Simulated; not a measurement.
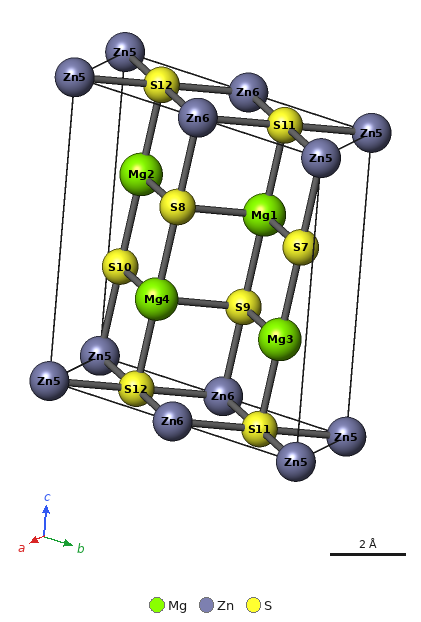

Figure 1. The structure (ball-and-stick view of the cell of the calculation, seen slightly off an axis; atoms are numbered from 1 in the order of the input).

## Run report: Mg2ZnS3, single-point calculation

Mg2ZnS3 (I4/mmm, 12 atoms in the cell), computed with DFT PBE, scalar-relativistic, plane waves, PAW, no spin polarisation.

The structure was made by a generator, so it may or may not be a known phase. Figures and captions count atoms from 1; the log counts them from 0 in places.

Input file:
```yaml
crystal:
  lattice:
    - [3.6705547422, 0.0, 0.0]
    - [0.0, -7.3411094844, 0.0]
    - [-1.8352773711, 1.8352773711, -7.787809561]
  atoms:
    - { symbol: Mg, position: [0.334662411, 0.6673312055, 0.669324822] }
    - { symbol: Mg, position: [0.334662411, 0.1673312055, 0.669324822] }
    - { symbol: Mg, position: [0.665337589, 0.8326687945, 0.330675178] }
    - { symbol: Mg, position: [0.665337589, 0.3326687945, 0.330675178] }
    - { symbol: Zn, position: [0.0, 0.0, 0.0] }
    - { symbol: Zn, position: [0.0, 0.5, 0.0] }
    - { symbol: S, position: [0.8352236211, 0.9176118106, 0.6704472422] }
    - { symbol: S, position: [0.8352236211, 0.4176118105, 0.6704472422] }
    - { symbol: S, position: [0.1647763789, 0.5823881894, 0.3295527578] }
    - { symbol: S, position: [0.1647763789, 0.0823881895, 0.3295527578] }
    - { symbol: S, position: [0.5, 0.75, 0.0] }
    - { symbol: S, position: [0.5, 0.25, 0.0] }
basis:
  ecutwfc: 420
kpoints:
  mp_grid: { grid: [4, 2, 4] }
hamiltonian:
  xc: pbe
scf:
  occupations: { method: gaussian, width: 0.1 }
  lower_state_search: "off"
output:
  forces: true
  stress: true
  eigenvalues: true
```

Machine: 1 thread of Arm Neoverse V1, 24 GiB of memory available, shared host.

Command:
```bash
dft run input.yaml --threads 1 --pin off --max-ram 2560MiB --backend cpu --events-out ev --progress --plain --runs-dir out
```

The program's output:
```
Engine: dft, aarch64-unknown-linux-gnu
Pseudopotentials: kind: paw
Pseudopotential: Mg, paw, valence charge 10, recommended cutoff 420 eV (normal), Mg.paw
Pseudopotential: Zn, paw, valence charge 12, recommended cutoff 420 eV (normal), Zn.paw
Pseudopotential: S, paw, valence charge 6, recommended cutoff 420 eV (normal), S.paw
Functional definition: PBE
  parameter kappa = 0.804
  parameter beta = 0.06672455060314922
  exchange = pbe_x(kappa = kappa, mu = beta*pi^2/3)
  correlation = pbe_c(beta = beta)
Crystal: 12 atoms, lattice volume = 209.850 Å³
Basis set: ecut = 420 eV, 4155 PW (Γ), exchange–correlation on 50×100×120 points (8 copies of the dense FFT grid, shifted against one another)
Bands: 62, of which v1, the nominal top of the filled ones, is band 50 counted from 1 (49 counted from 0)
Symmetry: 8 space group operations
Space group: I4/mmm (ITA 139), of the structure as read, at distance tolerance 5.9e-5 Å
k-points: 14 of 32
Non-local potential: Mg, projectors of the file, l = 0: 3, l = 1: 2, l = 2: 1
Non-local potential: Zn, projectors of the file, l = 0: 2, l = 1: 2, l = 2: 3, l = 3: 1
Non-local potential: S, projectors of the file, l = 0: 2, l = 1: 2, l = 2: 2
PAW form: soft (Blöchl's): semilocal exchange-correlation on the pseudo side does not see the compensation charge
PAW one-centre angular grid: Mg, 110 points (default); XC on 64 Gauss nodes
PAW one-centre angular grid: Zn, 590 points (default); XC on 64 Gauss nodes
PAW one-centre angular grid: S, 110 points (default); XC on 64 Gauss nodes
Initial density: superposition of atomic densities (neutral atoms: chi_scale 0, normalization atom), corrected by the library's trained network
Initial wavefunctions: pseudopotential atomic-orbital guess
Functional: x = pbe(κ = 0.804, μ = 0.2195149727645171), c = pbe(β = 0.06672455060314922)
SCF iter   1: F=—  HF=-19758.974164 eV  |F-HF|=—  |Δ(HF+E_count)|=         —  Δρ=1.43e-3  dr2=1.50e-2  ethr=1.77e-3  ⟨swp⟩=10.9  Hψ=4231  notcnv=0  defer=12
preconditioner: auto → Resta (q_TF=auto, 2.411 Å⁻¹)  ε∞=5.2  [insulator: Δε(μ)=1.223 eV  Ē_g=10.333 eV  σ=0.100 eV  W_gap=1.00  n_scr=48 (ndim 8)  ℏωp=21.1 eV  f_vac=0.000  D(μ)=0.00/eV (n_scr^D=0)  ε∞_Penn≈5.2]
SCF iter   2: F=—  HF=-19758.969142 eV  |F-HF|=—  |Δ(HF+E_count)|=   5.02e-3  Δρ=8.01e-4  dr2=2.61e-3  ethr=1.50e-5  ⟨swp⟩=2.1  Hψ=1362  notcnv=0  defer=15
SCF iter   3: F=—  HF=-19758.968754 eV  |F-HF|=—  |Δ(HF+E_count)|=   3.89e-4  Δρ=4.30e-4  dr2=6.13e-4  ethr=2.61e-6  ⟨swp⟩=2.0  Hψ=1140  notcnv=0
automatic band count: iteration 3 solves 58 bands in place of 62: the levels show a gap, and the empty bands left out lie too high to hold charge; the band table lists the bands solved (type scf.n_extra_bands for more)
SCF iter   4: F=—  HF=-19758.968545 eV  |F-HF|=—  |Δ(HF+E_count)|=   2.09e-4  Δρ=1.77e-4  dr2=8.22e-5  ethr=6.13e-7  ⟨swp⟩=2.0  Hψ=1178  notcnv=0
SCF iter   5: F=—  HF=-19758.968685 eV  |F-HF|=—  |Δ(HF+E_count)|=   1.40e-4  Δρ=4.47e-5  dr2=5.48e-6  ethr=8.22e-8  ⟨swp⟩=2.0  Hψ=1245  notcnv=0
SCF iter   6: F=—  HF=-19758.968686 eV  |F-HF|=—  |Δ(HF+E_count)|=   1.05e-6  Δρ=1.13e-5  dr2=2.76e-7  ethr=5.48e-9  ⟨swp⟩=2.0  Hψ=1015  notcnv=0
SCF iter   7: F=-19758.968686 eV  HF=-19758.968686 eV  |F-HF|=8.25e-9  |Δ(HF+E_count)|=   1.13e-7  Δρ=3.90e-6  dr2=2.38e-8  ethr=1.00e-10  ⟨swp⟩=9.1  Hψ=3313  notcnv=0
SCF 1 converged in 7 iterations: F = -19758.968686 eV  dr2 = 2.38e-8
  greatest PAW one-centre occupation: 1.000 electrons in one spin orbital (limit 2), on the Mg atom at site 3 (counted from 0), in its partial waves of l = 0
```

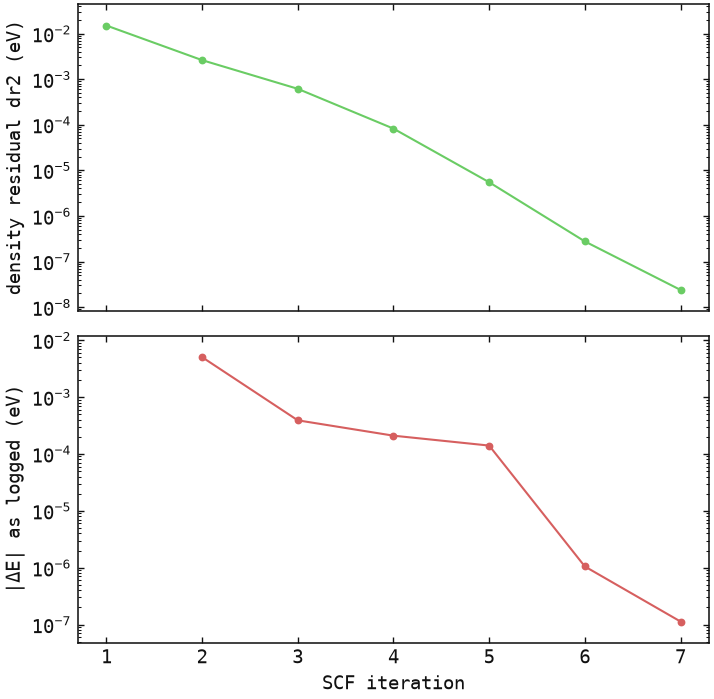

Figure 2. Convergence of the self-consistent field: density residual dr2 and size of the energy change against the SCF iteration. The residual falls at every step.

```
SCF converged after 7 iterations
Free energy (F): -19758.968686 eV
Harris-Foulkes:  -19758.968686 eV  (|F-HF|=8.25e-9)
Internal energy: -19758.968686 eV  (E = F + TS)
E sigma→0 (E₀):  -19758.968686 eV
Fermi energy:    7.559738 eV
--- Per-component energies (eV) ---
  E_band       = -1257.610752
  E_kinetic    = 1215.758221
  E_local      = -10418.298011  (includes V_loc(G=0)·N_el)
  E_nonlocal   = 1785.506176
  E_hartree    = 3947.303576
  E_xc         = -977.317758
  E_vxc        = -784.203574  (∫ρ·V_xc dr)
  E_paw        = -8436.046380  (= ΣΔE_a)
  E_vpaw       = -950.985787  (= ΣTr[D̂ρ^β])
  E_aug_tail   = -0.000747  (compensation charges beyond the density's cutoff)
  E_ewald      = -6875.873762
  E_smearing   = -0.000000  (= −TS)
  E_closure    = -0.000000  (closes the sum)
  Σ components = -19758.968686   (vs F -19758.968686, Δ=0.00e0)
--- Forces (eV/Å), atoms counted from 1 ---
  atom   1  Mg     0.00000000    -0.00000018    -0.01327758
  atom   2  Mg     0.00000000    -0.00000018    -0.01327758
  atom   3  Mg    -0.00000000     0.00000018     0.01327758
  atom   4  Mg    -0.00000000     0.00000018     0.01327758
  atom   5  Zn     0.00000000     0.00000000    -0.00000000
  atom   6  Zn     0.00000000    -0.00000000    -0.00000000
  atom   7  S     -0.00000000     0.00000124    -0.01181674
  atom   8  S     -0.00000000     0.00000124    -0.01181674
  atom   9  S     -0.00000000    -0.00000124     0.01181674
  atom  10  S     -0.00000000    -0.00000124     0.01181674
  atom  11  S      0.00000000     0.00000000     0.00000000
  atom  12  S      0.00000000     0.00000000     0.00000000
  max |Σ_I F_I| component: 5.64e-18 eV/Å
--- Stress (GPa, compression-positive) ---
        0.364817       0.000000       0.000000
        0.000000       0.364817      -0.000000
        0.000000      -0.000000      -0.324336
  P = ⅓ Tr σ = 0.1351 GPa (1.351 kbar)
--- Band table (eV; the first three rows and the last of 14) ---
  k-point 0: bands = ["-68.0805", "-68.0803", "-68.0803", "-68.0803", "-34.8379", "-34.8375", "-34.8375", "-34.8351", "-34.8350", "-34.8350", "-34.8333", "-34.8333", "-34.8324", "-34.8324", "-34.8322", "-34.8322", "-6.1286", "-4.9256", "-4.9148", "-4.8440", "-4.7831", "-4.7304", "0.5394", "0.6701", "0.6928", "0.7548", "0.8487", "0.9329", "0.9366", "0.9837", "0.9837", "0.9981", "1.7000", "2.5243", "2.5857", "3.2243", "3.4837", "4.7395", "5.1935", "5.1935", "5.2017", "5.3790", "5.3790", "6.0116", "6.0965", "6.4456", "6.6232", "6.6418", "6.6418", "6.9336", "8.4810", "10.4270", "10.5063", "11.0655", "11.6400", "11.9270", "12.0084", "12.3811"]
  k-point 1: bands = ["-68.0805", "-68.0803", "-68.0803", "-68.0803", "-34.8379", "-34.8375", "-34.8375", "-34.8351", "-34.8350", "-34.8350", "-34.8333", "-34.8333", "-34.8324", "-34.8324", "-34.8322", "-34.8322", "-6.0367", "-5.3533", "-4.8505", "-4.7584", "-4.7487", "-4.5711", "0.5397", "0.6701", "0.7064", "0.8433", "0.8488", "0.9211", "0.9366", "0.9842", "0.9842", "0.9981", "1.7098", "2.2768", "2.6864", "2.9204", "4.1613", "4.3532", "5.0032", "5.0032", "5.6965", "5.6965", "5.7134", "6.0115", "6.0359", "6.0966", "6.2048", "6.4977", "6.4977", "6.9335", "8.4821", "10.5828", "11.3583", "11.4618", "11.4978", "11.6242", "11.9064", "12.6503"]
  k-point 2: bands = ["-68.0805", "-68.0803", "-68.0803", "-68.0803", "-34.8378", "-34.8375", "-34.8375", "-34.8351", "-34.8350", "-34.8350", "-34.8333", "-34.8333", "-34.8324", "-34.8324", "-34.8322", "-34.8322", "-5.8342", "-5.6830", "-4.8440", "-4.7831", "-4.7304", "-4.4361", "0.5394", "0.6701", "0.6928", "0.8487", "0.9329", "0.9366", "0.9524", "0.9846", "0.9846", "0.9981", "1.7000", "2.3847", "2.5243", "2.5857", "4.7395", "4.9121", "4.9121", "4.9832", "5.1504", "5.2017", "6.0116", "6.0965", "6.1146", "6.1146", "6.1541", "6.1541", "6.4456", "6.9336", "8.3536", "11.0655", "11.4026", "11.4623", "11.9270", "12.0019", "12.0084", "12.6457"]
  k-point 13: bands = ["-68.0802", "-68.0802", "-68.0802", "-68.0802", "-34.8370", "-34.8370", "-34.8370", "-34.8370", "-34.8353", "-34.8353", "-34.8353", "-34.8353", "-34.8339", "-34.8339", "-34.8339", "-34.8339", "-4.6469", "-4.6469", "-4.6069", "-4.6069", "-4.5564", "-4.5564", "0.7645", "0.7645", "0.8042", "0.8042", "0.8770", "0.8770", "0.9477", "0.9477", "0.9830", "0.9830", "2.0714", "2.0714", "2.7006", "2.7006", "2.9103", "2.9103", "4.5076", "4.5076", "4.5376", "4.5376", "4.6563", "4.6563", "5.2422", "5.2422", "5.4622", "5.4622", "5.8070", "5.8070", "9.4234", "9.4234", "11.0816", "11.0816", "11.7243", "11.7243", "12.8764", "12.8764"]
```

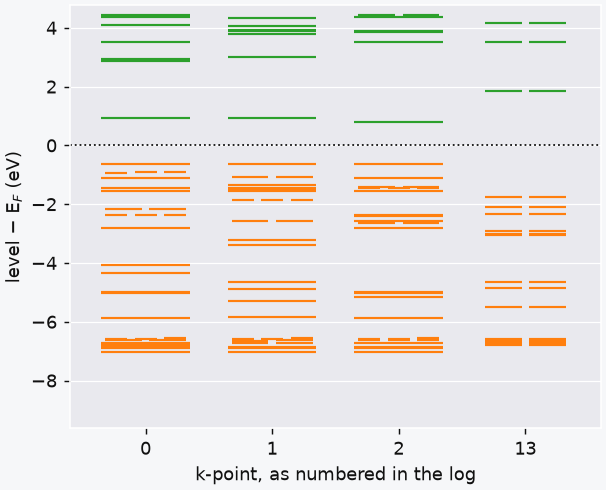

Figure 3. Kohn–Sham levels near the Fermi level (dotted) at the few k-points that the log prints; levels within 0.02 eV of each other stand side by side. Among these points the highest filled and lowest empty levels are 1.42 eV apart; the gap on the full mesh, 1.24 eV, has an edge at a point that isn't printed.

Results in brief:

| quantity | value |
| --- | --- |
| outcome | converged |
| space group (tolerance 0.01 Å) | I4/mmm (139) |
| electrons treated | 100 |
| free energy | −19758.9687 eV |
| Fermi energy | 7.560 eV |
| gap on the k-point mesh | 1.24 eV |
| pressure | 0.14 GPa |
| largest force (length of the vector) | 0.013 eV/Å |
| wall time | 12 s |
| peak memory | 0.48 GiB |
